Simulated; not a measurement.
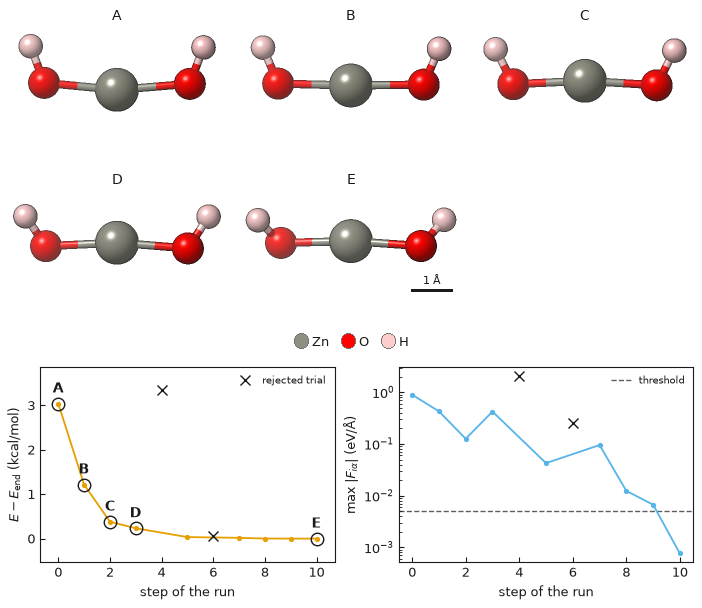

Frames of a relaxation of ZnH$_{2}$O$_{2}$, marked on the history of the run. Style: ball-and-stick. Shown face on.

These are results of RKS PBE0-D4/def2-TZVP, not measurements. Set-up: force threshold 0.005 eV/Å; at most 200 steps.

Question: Describe the path.

Answer: The largest moves after the best rigid fit, 0.36 Å, are those of H atoms. By element the largest moves are H 0.36 Å, Zn 0.31 Å, O 0.30 Å. Among the contacts that change: O–Zn 1.798 → 1.766 Å. Among the angles between lasting bonds that change: O–Zn–O 169.9° → 174.6°. Over 8 accepted moves (10 points after the start) the energy falls by 3.04 kcal/mol. The largest force component goes from 0.9 to 0.00076 eV/Å. The line search rejected the trial steps at points 4, 6 of the run, counted from 0. Cost: 28 s on 8 threads of Intel Xeon @ 2.50GHz, with other jobs on the host. From step 0 to 1: the Zn atom moves most (0.11 Å), energy −1.82 kcal/mol. From step 1 to 2: the Zn atom moves most (0.11 Å), energy −0.84 kcal/mol. From step 2 to 3: O atoms move most (0.16 Å), energy −0.15 kcal/mol. From step 3 to 10: O atoms move most (0.14 Å), energy −0.23 kcal/mol.
